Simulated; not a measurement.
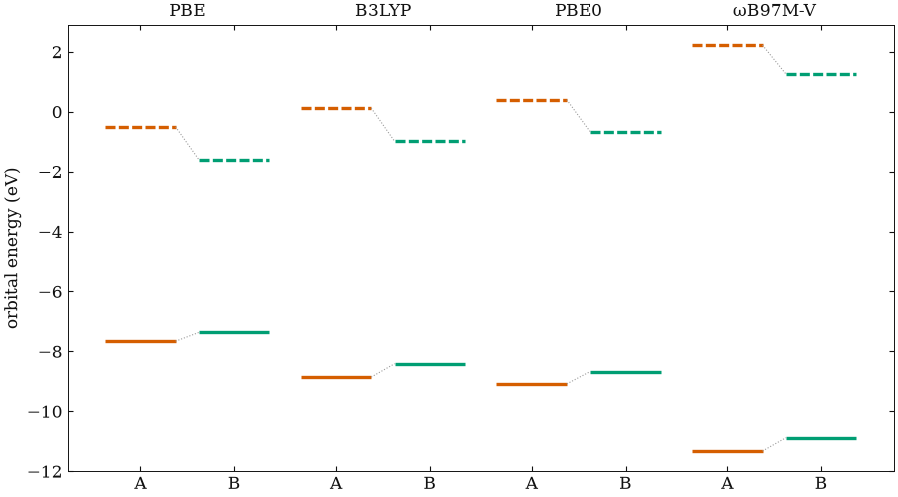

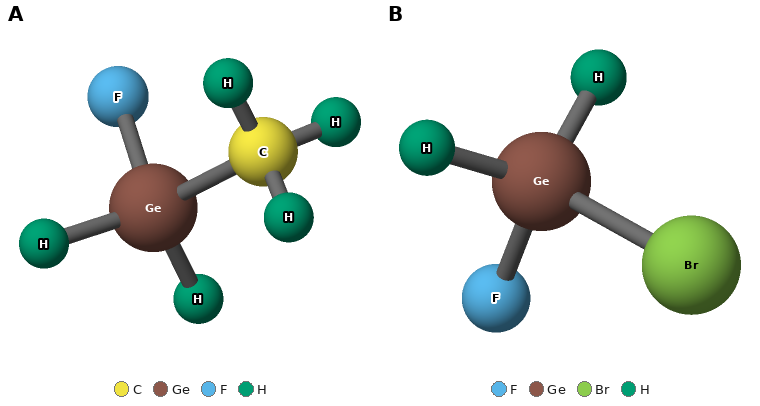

One change: A, CH₅FGe (SMILES [CH3][GeH2][F]), becomes B, GeH₂BrF (SMILES [F][GeH2][Br]). CH₃ on Ge is replaced by Br. HOMO (solid) and LUMO (dashed) computed in def2-TZVPP at PBE0-D4/def2-TZVP geometries, both minima by their frequencies, gas phase. Empty levels above zero depend strongly on the basis.

**What does the change do to HOMO and LUMO?**

PBE: the HOMO rises by 0.30 eV, the LUMO falls by 1.10 eV, and the separation goes from 7.15 to 5.75 eV. B3LYP: the HOMO rises by 0.45 eV, the LUMO falls by 1.12 eV, and the separation goes from 8.98 to 7.42 eV. PBE0: the HOMO rises by 0.41 eV, the LUMO falls by 1.07 eV, and the separation goes from 9.48 to 8.00 eV. ωB97M-V: the HOMO rises by 0.45 eV, the LUMO falls by 0.96 eV, and the separation goes from 13.55 to 12.14 eV.

**Do the functionals agree on the effect?**

They agree on the direction for both levels; the HOMO shift lies between 0.30 and 0.45 eV and the LUMO shift between −1.12 and −0.96 eV, while the separations themselves differ by up to 6.4 eV between functionals.
